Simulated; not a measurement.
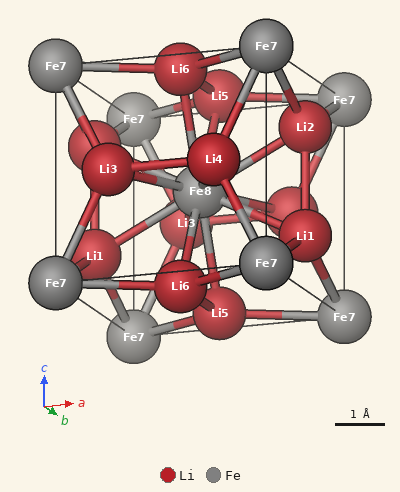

Fig. 1: The structure as given in the input (ball-and-stick view of the cell of the calculation, seen at an oblique angle; atoms are numbered from 1 in the order of the input).

## Single-point calculation, with input and output: Li$_{3}$Fe

System: Li$_{3}$Fe (Pm-3n, 8 atoms in the cell).
Method: DFT r2SCAN, scalar-relativistic, plane waves, PAW, spin-polarised.

The structure was made by swapping elements on the sites of another compound; it need not be a known phase. It belongs to a series of runs on one base structure; here: A15 type (Pm-3n, No. 223). Figures and captions count atoms from 1; the log counts them from 0 in places.

### Input
```yaml
crystal:
  lattice:
    - [4.6091477094, 0.0, 0.0]
    - [0.0, 4.6091477094, 0.0]
    - [0.0, 0.0, 4.6091477094]
  atoms:
    - { symbol: Li, position: [0.0, 0.5, 0.25] }
    - { symbol: Li, position: [0.0, 0.5, 0.75] }
    - { symbol: Li, position: [0.25, 0.0, 0.5] }
    - { symbol: Li, position: [0.75, 0.0, 0.5] }
    - { symbol: Li, position: [0.5, 0.75, 0.0] }
    - { symbol: Li, position: [0.5, 0.25, 0.0] }
    - { symbol: Fe, position: [0.0, 0.0, 0.0], spin: 4.0 }
    - { symbol: Fe, position: [0.5, 0.5, 0.5], spin: 4.0 }
basis:
  ecutwfc: 500
kpoints:
  mp_grid: { grid: [4, 4, 4] }
hamiltonian:
  xc: r2scan
scf:
  occupations: { method: gaussian, width: 0.1 }
  lower_state_search: "off"
output:
  forces: true
  stress: true
  eigenvalues: true
  populations: true
magnetization:
  spin_polarized: true
```

Run as:
```bash
dft run input.yaml --threads 1 --pin off --max-ram 2560MiB --backend cpu --events-out ev --progress --plain --runs-dir out
```

### The program's output
```
Engine: dft, aarch64-unknown-linux-gnu
Pseudopotentials: kind: paw
Pseudopotential: Li, paw, valence charge 3, recommended cutoff 500 eV (meta_gga), Li.paw
Pseudopotential: Fe, paw, valence charge 16, recommended cutoff 500 eV (meta_gga), Fe.paw
Functional definition: r2SCAN
  parameter k0 = 0.174
  parameter k1 = 0.065
  parameter a1 = 4.9479
  exchange = r2scan_x(k0 = k0, k1 = k1, a1 = a1)
  correlation = r2scan_c
Crystal: 8 atoms, lattice volume = 97.918 Å³
Basis set: ecut = 500 eV, 2517 PW (Γ), exchange–correlation on 144×144×144 points (64 copies of the dense FFT grid, shifted against one another)
Bands: 37, of which v1, the nominal top of the filled ones, is band 25 counted from 1 (24 counted from 0)
Symmetry: 48 space group operations
Space group: Pm-3n (ITA 223), of the structure as read, at distance tolerance 4.6e-5 Å
Magnetic group: BNS 223.104 (UNI 1606), of the structure as read, at distance tolerance 4.6e-5 Å
k-points: 10 of 64
Non-local potential: Li, projectors of the file, l = 0: 3, l = 1: 2, l = 2: 1
Non-local potential: Fe, projectors of the file, l = 0: 3, l = 1: 2, l = 2: 3, l = 3: 1
PAW form: soft (Blöchl's): semilocal exchange-correlation on the pseudo side does not see the compensation charge
PAW frozen core: Fe, regenerated for the run's functional (the file was generated under x = pbe(κ = 0.804, μ = 0.2195149727645171), c = pbe(β = 0.06672455060314922))
PAW one-centre angular grid: Li, 302 points (default); XC on 327 of its mesh's 2665 points in the sphere
PAW one-centre angular grid: Fe, 590 points (default); XC on 160 Gauss nodes
Initial density: superposition of atomic densities (chi_scale 0.1, normalization cell, long waves kept (reshape's long-wave potential 0.00 eV rms))
Starting moments: Σ|m| = 8 μB on 2 of 8 sites
Initial wavefunctions: pseudopotential atomic-orbital guess
Functional: x = r2scan, c = r2scan; τ floored in thin density (d = 2e-4 eV/Å³)
SCF iter   1: F=-10194.066210 eV  HF=-10197.333394 eV  |F-HF|=3.27e0  |Δ(HF+E_count)|=         —  Δρ=3.39e-2 (↑3.39e-2 ↓2.64e-2)  dr2=4.44e0  dr2_τ=1.31e-2  dr2_m=3.92e-2  M=7.223 μB ∫|m|=7.997 μB  β_m=0.30  ethr=3.10e-3  ⟨swp⟩=8.8  Hψ=3435  notcnv=0  defer=4
preconditioner: auto → Kerker (q_TF=auto, 2.439 Å⁻¹)  [metal: Δε(μ)=0.042 eV  Ē_g=6.670 eV  σ=0.100 eV  W_gap=0.22  n_scr=26 (ndim 8)  ℏωp=17.6 eV  f_vac=0.000  D(μ)=7.71/eV (n_scr^D=80)]
spin=Collinear: Kerker preconditioning applied to the charge; magnetization (m = ρ↑ − ρ↓) channel mixes plain (no charge-response kernel on spin).
SCF iter   2: F=-10197.238489 eV  HF=-10197.407837 eV  |F-HF|=1.69e-1  |Δ(HF+E_count)|=   7.44e-2  Δρ=3.96e-2 (↑1.70e-2 ↓3.96e-2)  dr2=4.72e-1  dr2_τ=1.47e-2  dr2_m=5.80e-1  M=6.090 μB ∫|m|=7.168 μB  β_m=1.20  ethr=3.10e-3  ⟨swp⟩=2.3  Hψ=1384  notcnv=0  defer=69
Mixer restart at iter 2: flushing history
spin-set hold released at iteration 2 (the charge has settled, or the pull on large starting moments outlasts its swing): the magnetisation degrees of freedom join the quasi-Newton model from the next iteration; the mixer history was flushed
SCF iter   3: F=-10197.665123 eV  HF=-10197.319098 eV  |F-HF|=3.46e-1  |Δ(HF+E_count)|=   8.87e-2  Δρ=8.00e-3 (↑7.01e-3 ↓8.00e-3)  dr2=7.32e-2  dr2_τ=2.44e-3  dr2_m=2.01e-2  M=5.614 μB ∫|m|=7.463 μB  β_m=1.20  ethr=9.44e-4  ⟨swp⟩=2.6  Hψ=1533  notcnv=0  defer=72  κ⁻¹=1.0e0(r=1)
SCF iter   4: F=-10197.693436 eV  HF=-10197.560376 eV  |F-HF|=1.33e-1  |Δ(HF+E_count)|=   2.41e-1  Δρ=5.82e-3 (↑4.33e-3 ↓5.82e-3)  dr2=5.78e-2  dr2_τ=4.98e-4  dr2_m=1.13e-3  M=5.561 μB ∫|m|=7.571 μB  β_m=1.20  ethr=1.46e-4  ⟨swp⟩=2.0  Hψ=1363  notcnv=0  defer=69  κ⁻¹=1.3e-2(r=2)
SCF iter   5: F=-10197.738468 eV  HF=-10197.651367 eV  |F-HF|=8.71e-2  |Δ(HF+E_count)|=   9.10e-2  Δρ=6.59e-3 (↑3.67e-3 ↓6.59e-3)  dr2=3.03e-2  dr2_τ=4.42e-4  dr2_m=4.73e-3  M=5.482 μB ∫|m|=7.515 μB  β_m=1.20  ethr=1.16e-4  ⟨swp⟩=2.1  Hψ=1374  notcnv=0  defer=69  κ⁻¹=1.0e-2(r=3)
SCF iter   6: F=-10197.771651 eV  HF=-10197.745700 eV  |F-HF|=2.60e-2  |Δ(HF+E_count)|=   9.43e-2  Δρ=6.37e-3 (↑2.69e-3 ↓6.37e-3)  dr2=3.25e-2  dr2_τ=2.85e-4  dr2_m=6.57e-3  M=5.366 μB ∫|m|=7.404 μB  β_m=1.20  ethr=6.06e-5  ⟨swp⟩=2.1  Hψ=1437  notcnv=0  defer=69  κ⁻¹=2.7e-4(r=4)
SCF iter   7: F=-10197.795986 eV  HF=-10197.779254 eV  |F-HF|=1.67e-2  |Δ(HF+E_count)|=   3.36e-2  Δρ=4.10e-3 (↑1.87e-3 ↓4.10e-3)  dr2=1.12e-2  dr2_τ=1.57e-4  dr2_m=2.97e-3  M=5.499 μB ∫|m|=7.335 μB  β_m=1.20  ethr=6.06e-5  ⟨swp⟩=2.2  Hψ=1330  notcnv=0  defer=68  κ⁻¹=5.2e-5(r=5)
SCF iter   8: F=-10197.811297 eV  HF=-10197.811503 eV  |F-HF|=2.07e-4  |Δ(HF+E_count)|=   3.22e-2  Δρ=3.43e-3 (↑1.38e-3 ↓3.43e-3)  dr2=1.18e-2  dr2_τ=9.10e-5  dr2_m=2.33e-3  M=5.461 μB ∫|m|=7.190 μB  β_m=1.20  ethr=2.25e-5  ⟨swp⟩=2.1  Hψ=1333  notcnv=0  defer=68  κ⁻¹=4.7e-5(r=6)
SCF iter   9: F=-10197.819369 eV  HF=-10197.819026 eV  |F-HF|=3.42e-4  |Δ(HF+E_count)|=   7.52e-3  Δρ=1.62e-3 (↑8.87e-4 ↓1.62e-3)  dr2=9.10e-4  dr2_τ=2.74e-5  dr2_m=1.23e-3  M=5.439 μB ∫|m|=7.136 μB  β_m=1.20  ethr=2.25e-5  ⟨swp⟩=2.0  Hψ=1236  notcnv=0  defer=68  κ⁻¹=3.9e-5(r=7)
SCF iter  10: F=-10197.821716 eV  HF=-10197.822225 eV  |F-HF|=5.09e-4  |Δ(HF+E_count)|=   3.20e-3  Δρ=1.01e-3 (↑4.57e-4 ↓1.01e-3)  dr2=1.61e-3  dr2_τ=8.99e-6  dr2_m=8.95e-5  M=5.451 μB ∫|m|=7.202 μB  β_m=1.20  ethr=1.82e-6  ⟨swp⟩=2.0  Hψ=1354  notcnv=0  defer=68  κ⁻¹=3.0e-5(r=8)
SCF iter  11: F=-10197.822058 eV  HF=-10197.821946 eV  |F-HF|=1.12e-4  |Δ(HF+E_count)|=   2.80e-4  Δρ=4.98e-4 (↑2.14e-4 ↓4.98e-4)  dr2=2.85e-4  dr2_τ=4.47e-6  dr2_m=4.78e-5  M=5.436 μB ∫|m|=7.217 μB  β_m=1.20  ethr=1.82e-6  ⟨swp⟩=2.0  Hψ=1122  notcnv=0  defer=68  κ⁻¹=5.7e-5(r=8)
SCF iter  12: F=-10197.822277 eV  HF=-10197.822278 eV  |F-HF|=1.30e-6  |Δ(HF+E_count)|=   3.32e-4  Δρ=2.57e-4 (↑1.03e-4 ↓2.57e-4)  dr2=8.10e-5  dr2_τ=8.83e-7  dr2_m=1.11e-5  M=5.434 μB ∫|m|=7.197 μB  β_m=1.20  ethr=5.71e-7  ⟨swp⟩=2.0  Hψ=1176  notcnv=0  defer=68  κ⁻¹=3.0e-5(r=8)
SCF iter  13: F=-10197.822318 eV  HF=-10197.822316 eV  |F-HF|=2.38e-6  |Δ(HF+E_count)|=   3.80e-5  Δρ=2.19e-4 (↑9.58e-5 ↓2.19e-4)  dr2=8.29e-5  dr2_τ=2.57e-7  dr2_m=4.36e-6  M=5.428 μB ∫|m|=7.193 μB  β_m=1.20  ethr=1.62e-7  ⟨swp⟩=2.0  Hψ=1037  notcnv=0  defer=68  κ⁻¹=3.9e-6(r=8)
SCF iter  14: F=-10197.822288 eV  HF=-10197.822335 eV  |F-HF|=4.71e-5  |Δ(HF+E_count)|=   1.94e-5  Δρ=2.99e-4 (↑7.36e-5 ↓2.99e-4)  dr2=1.23e-4  dr2_τ=5.26e-7  dr2_m=1.31e-5  M=5.428 μB ∫|m|=7.192 μB  β_m=1.20  ethr=1.62e-7  ⟨swp⟩=1.0  Hψ=681  notcnv=0  defer=68  κ⁻¹=2.5e-7(r=8)
SCF iter  15: F=-10197.822342 eV  HF=-10197.822346 eV  |F-HF|=4.28e-6  |Δ(HF+E_count)|=   1.08e-5  Δρ=1.20e-4 (↑2.38e-5 ↓1.20e-4)  dr2=1.12e-5  dr2_τ=1.62e-7  dr2_m=3.88e-6  M=5.433 μB ∫|m|=7.194 μB  β_m=1.20  ethr=1.62e-7  ⟨swp⟩=2.3  Hψ=990  notcnv=0  defer=68  κ⁻¹=3.3e-7(r=8)
SCF iter  16: F=-10197.822353 eV  HF=-10197.822351 eV  |F-HF|=2.00e-6  |Δ(HF+E_count)|=   4.86e-6  Δρ=2.57e-5 (↑1.10e-5 ↓2.57e-5)  dr2=7.15e-7  dr2_τ=6.50e-9  dr2_m=8.75e-8  M=5.432 μB ∫|m|=7.191 μB  β_m=1.20  ethr=2.24e-8  ⟨swp⟩=2.0  Hψ=1155  notcnv=0  defer=68  κ⁻¹=3.7e-6(r=8)
SCF iter  17: F=-10197.822354 eV  HF=-10197.822353 eV  |F-HF|=4.68e-7  |Δ(HF+E_count)|=   2.04e-6  Δρ=1.75e-5 (↑7.37e-6 ↓1.75e-5)  dr2=3.57e-7  dr2_τ=2.51e-9  dr2_m=4.42e-8  M=5.432 μB ∫|m|=7.192 μB  β_m=1.20  ethr=1.43e-9  ⟨swp⟩=2.0  Hψ=1188  notcnv=0  defer=68  κ⁻¹=1.7e-6(r=8)
SCF iter  18: F=-10197.822354 eV  HF=-10197.822354 eV  |F-HF|=5.53e-8  |Δ(HF+E_count)|=   6.18e-7  Δρ=1.52e-5 (↑4.45e-6 ↓1.52e-5)  dr2=3.02e-7  dr2_τ=1.56e-9  dr2_m=3.34e-8  M=5.432 μB ∫|m|=7.192 μB  β_m=1.20  ethr=7.15e-10  ⟨swp⟩=2.0  Hψ=1177  notcnv=0  defer=68  κ⁻¹=2.1e-6(r=8)
SCF iter  19: F=-10197.822354 eV  HF=-10197.822354 eV  |F-HF|=1.37e-8  |Δ(HF+E_count)|=   6.68e-8  Δρ=4.29e-6 (↑1.72e-6 ↓4.29e-6)  dr2=2.07e-8  dr2_τ=1.42e-10  dr2_m=2.71e-9  M=5.432 μB ∫|m|=7.192 μB  ethr=2.00e-10  ⟨swp⟩=8.0  Hψ=3013  notcnv=0
SCF 1 converged in 19 iterations: F = -10197.822354 eV  dr2 = 2.07e-8
  greatest PAW one-centre occupation: 1.005 electrons in one spin orbital (limit 2), on the Fe atom at site 6 (counted from 0), in its partial waves of l = 1
```

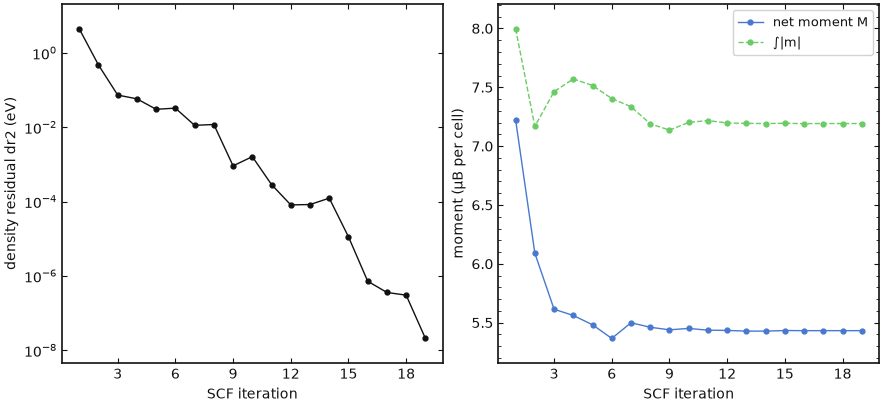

Fig. 2: Convergence of the self-consistent field: density residual dr2 and magnetic moment against the SCF iteration. The residual falls almost steadily, with no more than small rises. The net moment goes from 7.2 to 5.4 μB per cell.

```
this state was not tested for a lower state beside it, because the mixer in use, unlike msr1, does not test its closes by its own steps (another_mixer; see scf.mixing.algorithm and scf.lower_state_search)
SCF converged after 19 iterations
Magnetization: 5.4319 μB (27.7160 up, 22.2840 down)
Absolute magnetization: 7.1920 μB (∫|ρ↑−ρ↓|, with the PAW one-centre terms)
Spin contamination: 0.6758 ħ² per cell (⟨S²⟩ above its minimum at these occupations)
Per-site moments (μB) at R_I (Å): [(-0.04963819145041627, 0.95063671506375), (-0.04963819145041648, 0.95063671506375), (-0.049638191450415786, 0.95063671506375), (-0.04963819145041636, 0.95063671506375), (-0.04963819145041633, 0.95063671506375), (-0.0496381914504162, 0.95063671506375), (3.0282469187638275, 1.0628441583948218), (3.028246918763825, 1.0628441583948218)]
Free energy (F): -10197.822354 eV
Harris-Foulkes:  -10197.822354 eV  (|F-HF|=1.37e-8)
Internal energy: -10197.796408 eV  (E = F + TS)
E sigma→0 (E₀):  -10197.809381 eV
Entropy (-TS):   -0.025946 eV (-3.243 meV/atom)
Fermi energy:    6.531068 eV
--- Per-component energies (eV) ---
  E_band       = -1321.541575
  E_kinetic    = 834.656254
  E_local      = -6998.958124  (includes V_loc(G=0)·N_el)
  E_nonlocal   = 260.916578
  E_hartree    = 2863.544218
  E_xc         = -284.945804
  E_vxc        = -420.237490  (∫ρ·V_xc dr)
  E_paw        = -2898.516628  (= ΣΔE_a)
  E_vpaw       = -754.800940  (= ΣTr[D̂ρ^β])
  E_aug_tail   = -0.000095  (compensation charges beyond the density's cutoff)
  E_vtau       = 29.779570  (kinetic-family band-sum trace: ∫τ·v_τ [+ j·A + Jᵃ·Aᵃ] dr)
  E_ewald      = -3973.913857
  E_core_change = -0.578950  (= ΣΔE_core)
  E_smearing   = -0.025946  (= −TS)
  E_closure    = 0.000000  (closes the sum)
  Σ components = -10197.822354   (vs F -10197.822354, Δ=0.00e0)
--- Forces (eV/Å), atoms counted from 1 ---
  atom   1  Li     0.00000000    -0.00000000     0.00000000
  atom   2  Li    -0.00000000    -0.00000000     0.00000000
  atom   3  Li     0.00000000    -0.00000000     0.00000000
  atom   4  Li    -0.00000000     0.00000000     0.00000000
  atom   5  Li     0.00000000    -0.00000000     0.00000000
  atom   6  Li    -0.00000000    -0.00000000    -0.00000000
  atom   7  Fe    -0.00000000     0.00000000     0.00000000
  atom   8  Fe     0.00000000    -0.00000000     0.00000000
  max |Σ_I F_I| component: 9.83e-18 eV/Å
--- Stress (GPa, compression-positive) ---
       11.797815      -0.000000       0.000000
        0.000000      11.797815      -0.000000
        0.000000      -0.000000      11.797815
  P = ⅓ Tr σ = 11.7978 GPa (117.978 kbar)
--- Band table (eV; the first three rows and the last of 20) ---
  k-point 0 ↑: bands = ["-86.2531", "-86.2530", "-50.9642", "-50.9642", "-50.9642", "-50.9634", "-50.9634", "-50.9634", "-40.4630", "-40.4146", "-40.4146", "-40.3276", "-40.3276", "-40.3276", "0.8135", "2.4282", "2.4282", "2.8283", "2.8283", "3.0538", "3.0538", "3.0538", "3.4457", "3.4457", "3.4457", "5.5180", "5.9803", "5.9803", "5.9803", "9.3298", "9.3298", "11.7596", "11.7596", "11.7596", "14.1300", "14.1300", "14.1300"]
  k-point 1 ↑: bands = ["-86.2531", "-86.2530", "-50.9642", "-50.9641", "-50.9641", "-50.9636", "-50.9635", "-50.9635", "-40.4535", "-40.4200", "-40.4041", "-40.3419", "-40.3277", "-40.3277", "1.1417", "2.4969", "2.4999", "2.7812", "2.8343", "3.0586", "3.0586", "3.1142", "3.3374", "3.3374", "3.3914", "3.8149", "6.5184", "6.5184", "7.2145", "8.8542", "10.1189", "10.1753", "10.1753", "11.4885", "14.4686", "14.7101", "14.7101"]
  k-point 2 ↑: bands = ["-86.2530", "-86.2530", "-50.9640", "-50.9640", "-50.9638", "-50.9638", "-50.9638", "-50.9638", "-40.4348", "-40.4348", "-40.3748", "-40.3748", "-40.3277", "-40.3277", "2.0752", "2.0752", "2.6122", "2.6122", "2.8640", "2.8640", "3.0577", "3.0577", "3.2528", "3.2528", "3.2558", "3.2558", "7.4688", "7.4688", "7.9672", "7.9672", "8.6679", "8.6679", "11.1813", "11.1813", "14.6264", "14.6264", "15.3339"]
  k-point 9 ↓: bands = ["-81.8934", "-81.8934", "-46.6492", "-46.6492", "-46.6492", "-46.6492", "-46.6492", "-46.6492", "-40.4255", "-40.4255", "-40.4255", "-40.4255", "-40.4255", "-40.4255", "4.0359", "4.0359", "4.7321", "4.7321", "4.7321", "4.7321", "4.7321", "4.7321", "7.4082", "7.4082", "7.4082", "7.4082", "7.4724", "7.4724", "7.4724", "7.4724", "7.4724", "7.4724", "17.5096", "17.5096", "17.5096", "17.5096", "17.5096"]
--- Löwdin populations: 8 sites ---
  site symbol       q [e]    m [muB]
     0     Li      2.8368    -0.0759
     1     Li      2.8368    -0.0759
     2     Li      2.8368    -0.0759
     3     Li      2.8368    -0.0759
     4     Li      2.8368    -0.0759
     5     Li      2.8368    -0.0759
     6     Fe     15.9685     3.1546
     7     Fe     15.9685     3.1546
  spilling = 0.020847 (of n_electrons = 50.000000)
```

### File populations.tsv
```
# site	symbol	l	j	q_up	q_dn
# orbitals = lowdin
# n_electrons = 50.000000
# spilling = 0.020847
0	Li	0_1S	-	0.976943	0.977412
0	Li	0_2S	-	0.403468	0.478949
1	Li	0_1S	-	0.976943	0.977412
1	Li	0_2S	-	0.403468	0.478949
2	Li	0_1S	-	0.976943	0.977412
2	Li	0_2S	-	0.403468	0.478949
3	Li	0_1S	-	0.976943	0.977412
3	Li	0_2S	-	0.403468	0.478949
4	Li	0_1S	-	0.976943	0.977412
4	Li	0_2S	-	0.403468	0.478949
5	Li	0_1S	-	0.976943	0.977412
5	Li	0_2S	-	0.403468	0.478949
6	Fe	0_3S	-	0.990893	0.992594
6	Fe	0_4S	-	0.647900	0.536895
6	Fe	1_3P	-	2.998160	2.997790
6	Fe	2_3D	-	4.924583	1.879691
7	Fe	0_3S	-	0.990893	0.992594
7	Fe	0_4S	-	0.647900	0.536895
7	Fe	1_3P	-	2.998160	2.997790
7	Fe	2_3D	-	4.924583	1.879691
```

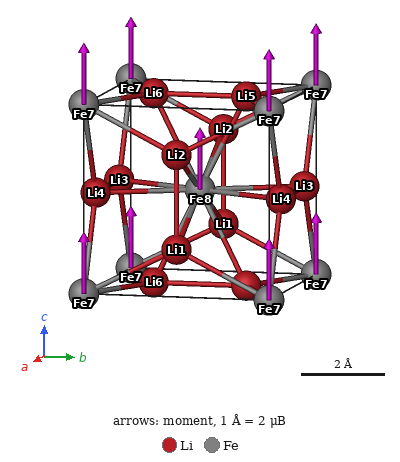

Fig. 3: Magnetic moments of the sites as pink arrows (ball-and-stick view of the cell of the calculation, seen slightly off an axis; atoms are numbered from 1 in the order of the input); small moments hardly show. The run is collinear, so the axis drawn is arbitrary. Site moments: Fe7, Fe8 (3.03 μB). They are counted near the atoms and needn't add up to the moment of the cell.

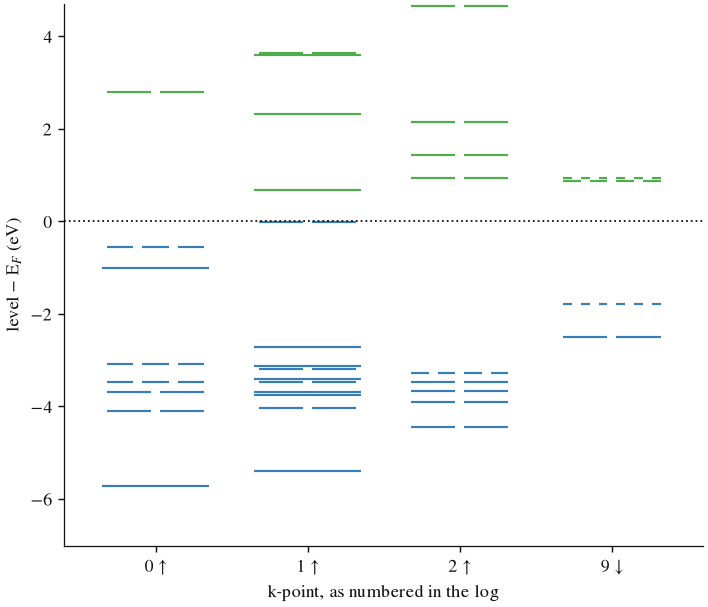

Fig. 4: Kohn–Sham levels near the Fermi level (dotted) at the few k-points that the log prints; levels within 0.02 eV of each other stand side by side. The system is metallic on the full mesh.

### Results in brief

| quantity | value |
| --- | --- |
| outcome | converged |
| space group (tolerance 0.01 Å) | Pm-3n (223) |
| electrons treated | 50 |
| free energy | −10197.8224 eV |
| Fermi energy | 6.531 eV |
| gap on the k-point mesh | none (metallic) |
| net moment of the cell | 5.43 μB |
| integrated absolute moment | 7.19 μB |
| pressure | 11.80 GPa |
| largest force (length of the vector) | under 0.001 eV/Å |
| hardware | 1 thread of Arm Neoverse V2, 24 GiB of memory available, shared host |
| wall time | 22 s |
| peak memory | 0.6 GiB |

### Remarks

The electronic state found may not be the lowest one. Warnings of the run: the state was not tested for a lower one. The cell is under a pressure of 11.8 GPa at this level, so it is not at its equilibrium volume.
